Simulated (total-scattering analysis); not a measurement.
# Cooling Zr: from the melt to an amorphous solid

Shown are three simulated samples of Zr that differ in temperature. The method: classical molecular dynamics, EAM Zr potential (Mendelev and Ackland, Philos. Mag. Lett. 87, 349 (2007)). Each curve is an average over some 8 ps. The melt was made from a random start and cooled at 50 K/ps.

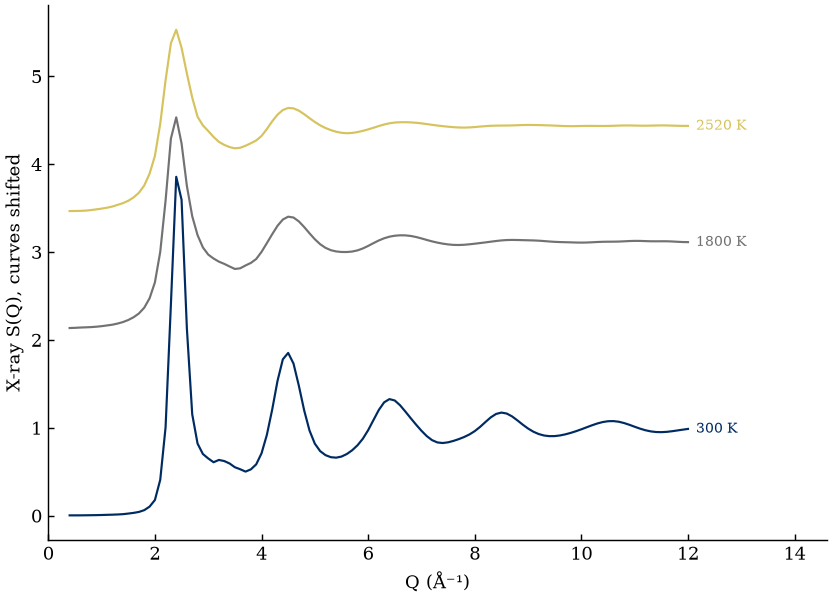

| temperature (K) | density (g/cm³) | highest peak of S(Q) (Å⁻¹) | S there |
| --- | --- | --- | --- |
| 300 | 6.42 | 2.44 | 4.00 |
| 1800 | 6.08 | 2.39 | 2.42 |
| 2520 | 5.92 | 2.39 | 2.10 |

On cooling from 2520 to 300 K the highest peak of S(Q) grows from 2.10 to 4.00: the colder the sample, the sharper its local order. The hottest sample is 7.7 % less dense than the coldest. At 300 K the atoms hardly diffuse any more, yet the curve still looks like a liquid's: broad waves and no sharp lines. That is what marks an amorphous solid. So fast a quench leaves no time for crystals; at ordinary rates they may well form.

The run (LAMMPS, dynamics of 50277 steps in all, Zr, 1000 atoms) took 1.9 min on 1 thread of Arm Neoverse V1, shared host.
